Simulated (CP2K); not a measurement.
# C2F6 (hexafluoroethane) at B3LYP/6-31G(d) (spherical functions)

Aim: the energy change on altering one bond length of C2F6 (hexafluoroethane) at B3LYP/6-31G* (spherical functions), from 2 runs. 

The calculation is run with CP2K 2026.2.

4 further runs of the same task are left out: 4 set aside as unsound or not needed.

## Step 1: Starting point

The species is C2F6 (8 atoms), meant as a singlet with charge 0. SMILES: `FC(F)(F)C(F)(F)F`. The coordinates come from a PBE0-D4/def2-TZVP relaxation.

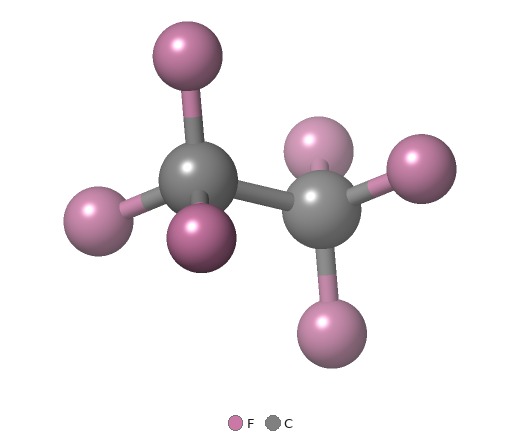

The structure, seen from a chosen angle (fluorine pink, carbon grey).

## Step 2: The energy at B3LYP/6-31G(d) (spherical functions)

File mol.inp:

```
&GLOBAL
    PROJECT_NAME mol
    RUN_TYPE ENERGY
    PRINT_LEVEL MEDIUM
&END
&FORCE_EVAL
    METHOD Quickstep
    &DFT
        BASIS_SET_FILE_NAME ./6_31gs.basis
        POTENTIAL_FILE_NAME POTENTIAL
        &QS
            METHOD GAPW
            EPS_DEFAULT 1.0E-10
        &END
        &MGRID
            CUTOFF 280
            REL_CUTOFF 50
            NGRIDS 4
        &END
        &POISSON
            PERIODIC NONE
            POISSON_SOLVER MULTIPOLE
        &END
        &SCF
            SCF_GUESS ATOMIC
            EPS_SCF 1.0E-07
            MAX_SCF 100
            ADDED_MOS 5
            &DIAGONALIZATION
                ALGORITHM STANDARD
            &END
            &MIXING
                METHOD DIRECT_P_MIXING
                ALPHA 0.4
            &END
        &END
        &XC
            &XC_FUNCTIONAL
                &HYB_GGA_XC_B3LYP
                &END
            &END
            &HF
                FRACTION 0.2
                &SCREENING
                    EPS_SCHWARZ 1.0E-10
                &END
                &MEMORY
                    MAX_MEMORY 1050
                &END
            &END
        &END
        &PRINT
            &MOMENTS
                PERIODIC F
                REFERENCE COM
                MAX_MOMENT 1
            &END
            &MO ON
                ENERGIES T
                OCCUPATION_NUMBERS T
                NDIGITS 6
                &EACH
                    QS_SCF 0
                &END
                ADD_LAST NUMERIC
            &END
            &LOWDIN ON
            &END
            &HIRSHFELD OFF
            &END
        &END
    &END
    &SUBSYS
        &CELL
            ABC 10.2 10 9.3
            PERIODIC NONE
        &END
        &COORD
            F      6.164785     4.231210     5.802250
            C      5.761865     4.601170     4.595340
            F      6.695285     5.359750     4.039330
            F      5.577775     3.521860     3.849030
            C      4.436545     5.395740     4.705140
            F      4.622215     6.478140     5.446610
            F      4.030535     5.760670     3.497750
            F      3.504715     4.639220     5.266560
        &END
        &KIND F
            BASIS_SET 6-31Gs
            POTENTIAL ALL
            LEBEDEV_GRID 194
            RADIAL_GRID 100
        &END
        &KIND C
            BASIS_SET 6-31Gs
            POTENTIAL ALL
            LEBEDEV_GRID 194
            RADIAL_GRID 100
        &END
    &END
&END
```

The run is started by

```bash
$ OMP_NUM_THREADS=1 cp2k.psmp -i mol.inp -o mol.out
```

What it wrote:

```text
CP2K| version string:                                       CP2K version 2026.2
 CP2K| Input file name                                                   mol.inp

 GLOBAL| Basis set file name                                      ./6_31gs.basis
 GLOBAL| Potential file name                                           POTENTIAL
 GLOBAL| Coordinate file name                                      __STD_INPUT__
 GLOBAL| Method name                                                        CP2K
 GLOBAL| Project name                                                        mol
 GLOBAL| Run type                                                         ENERGY
 GLOBAL| FFT library                                                       FFTW3
 GLOBAL| Diagonalization library                                       ScaLAPACK
 GLOBAL| Global print level                                               MEDIUM
 GLOBAL| Total number of message passing processes                             1
 GLOBAL| Number of threads for this process                                    1
 GLOBAL| CPU model name                                                 AMD EPYC

 CELL| Volume [angstrom^3]:                                           948.600000
 CELL| Vector a [angstrom]:      10.200     0.000     0.000   |a| =    10.200000
 CELL| Vector b [angstrom]:       0.000    10.000     0.000   |b| =    10.000000
 CELL| Vector c [angstrom]:       0.000     0.000     9.300   |c| =     9.300000
 CELL| Angle (b,c), alpha [degree]:                                    90.000000
 CELL| Angle (a,c), beta  [degree]:                                    90.000000
 CELL| Angle (a,b), gamma [degree]:                                    90.000000
 CELL| Numerically orthorhombic:                                             YES
 CELL| Periodicity                                                          NONE

 GENERATE|  Preliminary Number of Bonds generated:                             0
 GENERATE|  Achieved consistency in connectivity generation.

 PW_GRID| Information for grid number                                          1
 PW_GRID| Cutoff [a.u.]                                                     30.6
 PW_GRID| spherical cutoff:                                                   NO
 PW_GRID|   Bounds   1              0      49                Points:          50
 PW_GRID|   Bounds   2              0      49                Points:          50
 PW_GRID|   Bounds   3              0      49                Points:          50
 PW_GRID| Volume element (a.u.^3)  0.5121E-01     Volume (a.u.^3)      6401.4702
 PW_GRID| Grid span                                                    HALFSPACE

 DFT| Spin restricted Kohn-Sham (RKS) calculation                            RKS
 DFT| Multiplicity                                                             1
 DFT| Number of spin states                                                    1
 DFT| Charge                                                                   0
 DFT| Self-interaction correction (SIC)                                       NO
 DFT| Cutoffs: density                                              1.000000E-10
 DFT|          gradient                                             1.000000E-10
 DFT|          tau                                                  1.000000E-10
 DFT|          cutoff_smoothing_range                               0.000000E+00
 DFT| XC density smoothing                                                  NONE
 DFT| XC derivatives                                                          PW

 FUNCTIONAL| HYB_GGA_XC_B3LYP:
 FUNCTIONAL| {scale=1.000, spin-unpolarized}

[... 182 lines left out ...]
  Step     Update method      Time    Convergence         Total energy    Change
[... 1 line left out ...]
  Decoupling Energy:                                               0.0000000008
[... 2 lines left out ...]
  Decoupling Energy:                                              -0.0000013527
[... 1 line left out ...]
  Decoupling Energy:                                              -0.0000024070
[... 1 line left out ...]
  Decoupling Energy:                                              -0.0000030422
     4 P_Mix/Diag. 0.40E+00    4.5     0.12478296      -675.5070407725  1.88E-01
  Decoupling Energy:                                              -0.0000034224
     5 P_Mix/Diag. 0.40E+00    4.4     0.07498558      -675.3999165511  1.07E-01
  Decoupling Energy:                                              -0.0000036496
     6 DIIS/Diag.  0.20E-02    4.4     0.04561935      -675.3376894952  6.22E-02
  Decoupling Energy:                                              -0.0000039874
     7 DIIS/Diag.  0.74E-04    4.7     0.00011295      -675.2473120876  9.04E-02
  Decoupling Energy:                                              -0.0000039877
     8 DIIS/Diag.  0.47E-04    4.5     0.00006369      -675.2473121060 -1.84E-08
  Decoupling Energy:                                              -0.0000039875
     9 DIIS/Diag.  0.16E-04    4.8     0.00002015      -675.2473121154 -9.38E-09
  Decoupling Energy:                                              -0.0000039875
    10 DIIS/Diag.  0.25E-05    4.8     0.00000236      -675.2473121167 -1.29E-09
  Decoupling Energy:                                              -0.0000039876
    11 DIIS/Diag.  0.49E-06    6.1     0.00000030      -675.2473121167 -3.04E-11
  Decoupling Energy:                                              -0.0000039875
    12 DIIS/Diag.  0.19E-06    5.4     0.00000008      -675.2473121167 -3.41E-13

  *** SCF run converged in    12 steps ***

  Electronic density on regular grids:        -44.1027738987       21.8972261013
  Core density on regular grids:               66.0000000000        0.0000000000
  Hard and soft densities (Lebedev):          -79.7379542126      -57.8405658802
  Total Rho_soft + Rho1_hard - Rho1_soft      -66.0001622310
  Total charge density (r-space):              -0.0001622310
  Total Rho_soft + Rho0_soft (g-space):        -0.0001626825

  Overlap energy of the core charge distribution:               0.00000018867220
  Self energy of the core charge distribution:               -685.60583134689148
  Core Hamiltonian energy:                                    -42.29557672379083
  Hartree energy:                                              88.98202821655538
  Exchange-correlation energy:                                -20.42208128439270
  Hartree-Fock Exchange energy:                               -14.17223293397334

  GAPW| Exc from hard and soft atomic rho1:                   -39.18837389071986
  GAPW| local Eh = 1 center integrals:                         37.45475565783811

  Total energy:                                              -675.24731211670257

 MO| EIGENVALUES AND OCCUPATION NUMBERS
 MO|
 MO|  Index      Eigenvalue [a.u.]        Eigenvalue [eV]             Occupation
 MO|      1             -24.750941            -673.507367               2.000000
 MO|      2             -24.750939            -673.507289               2.000000
 MO|      3             -24.750918            -673.506729               2.000000
[... 34 lines of this table left out ...]
 MO|     38               0.221743               6.033940               0.000000
 MO| Sum:                                                              66.000000
 MO| E(Fermi):           -0.383285 a.u.        -10.429728 eV
 MO| Band gap:            0.483366 a.u.         13.153058 eV

 !-----------------------------------------------------------------------------!
                     Mulliken Population Analysis

 #  Atom  Element  Kind  Atomic population                           Net charge
       1     F        1          9.268096                             -0.268096
       2     C        2          5.195708                              0.804292
       3     F        1          9.268132                             -0.268132
[... 4 lines of this table left out ...]
       8     F        1          9.268118                             -0.268118
 # Total charge                             66.000000                 -0.000000

 !-----------------------------------------------------------------------------!

 LOWDIN POPULATION ANALYSIS

 #  Atom  Element  Kind  Atomic population                           Net charge
       1     F        1          9.060728                             -0.060728
       2     C        2          5.817819                              0.182181
       3     F        1          9.060759                             -0.060759
[... 4 lines of this table left out ...]
       8     F        1          9.060743                             -0.060743
 # Total charge                             66.000000                 -0.000000

 ELECTRIC/MAGNETIC MOMENTS
  Reference Point [Bohr]              9.63612176      9.44574225      8.78770346
  Charges
    Electronic=    -66.00000000    Core=    66.00000000    Total=    -0.00000000
  Dipoles are based on the traditional operator.
  Dipole moment [Debye]
    X= -0.1282123E-03 Y= -0.1785235E-03 Z= -0.1553856E-03  Total=      0.0002692

 ENERGY| Total FORCE_EVAL ( QS ) energy [hartree]           -675.247312116702574

 MEMORY| Estimated peak process memory [MiB]                                 702

 -------------------------------------------------------------------------------
 ----                             MULTIGRID INFO                            ----
 -------------------------------------------------------------------------------
 count for grid        1:           3567          cutoff [a.u.]          140.00
 count for grid        2:            510          cutoff [a.u.]           46.67
 count for grid        3:             79          cutoff [a.u.]           15.56
 count for grid        4:              8          cutoff [a.u.]            5.19
 total gridlevel count  :           4164

 -------------------------------------------------------------------------------
 -                                                                             -
 -                                T I M I N G                                  -
 -                                                                             -
 -------------------------------------------------------------------------------
 SUBROUTINE                       CALLS  ASD         SELF TIME        TOTAL TIME
                                MAXIMUM       AVERAGE  MAXIMUM  AVERAGE  MAXIMUM
 CP2K                                 1  1.0    0.048    0.048   75.083   75.083
 qs_energies                          1  2.0    0.003    0.003   73.995   73.995
 scf_env_do_scf                       1  3.0    0.000    0.000   72.942   72.942
 scf_env_do_scf_inner_loop           12  4.0    0.002    0.002   72.942   72.942
 qs_ks_update_qs_env                 12  5.0    0.000    0.000   69.471   69.471
 rebuild_ks_matrix                   12  6.0    0.000    0.000   69.469   69.469
 qs_ks_build_kohn_sham_matrix        12  7.0    0.009    0.009   69.469   69.469
 qs_vxc_create                       12  8.0    0.001    0.001   24.064   24.064
 xc_vxc_pw_create                    12  9.0    0.163    0.163   24.063   24.063
 xc_functional_eval                 204 10.1    0.005    0.005   22.099   22.099
 libxc_lda_eval                     204 11.1   22.084   22.084   22.094   22.094
 calculate_vxc_atom                  12  8.0    1.615    1.615   20.150   20.150
 hfx_ks_matrix                       12  8.0    0.001    0.001   18.972   18.972
 integrate_four_center               12  9.0    0.006    0.006   18.969   18.969
 xc_rho_set_and_dset_create          12 10.0    0.171    0.171   17.906   17.906
 -------------------------------------------------------------------------------

 -------------------------------------------------------------------------------
```

Wall time 77 s (1 thread of AMD EPYC (Zen 3), shared host); peak memory 0.68 GiB.

[end of part 1 of 2]
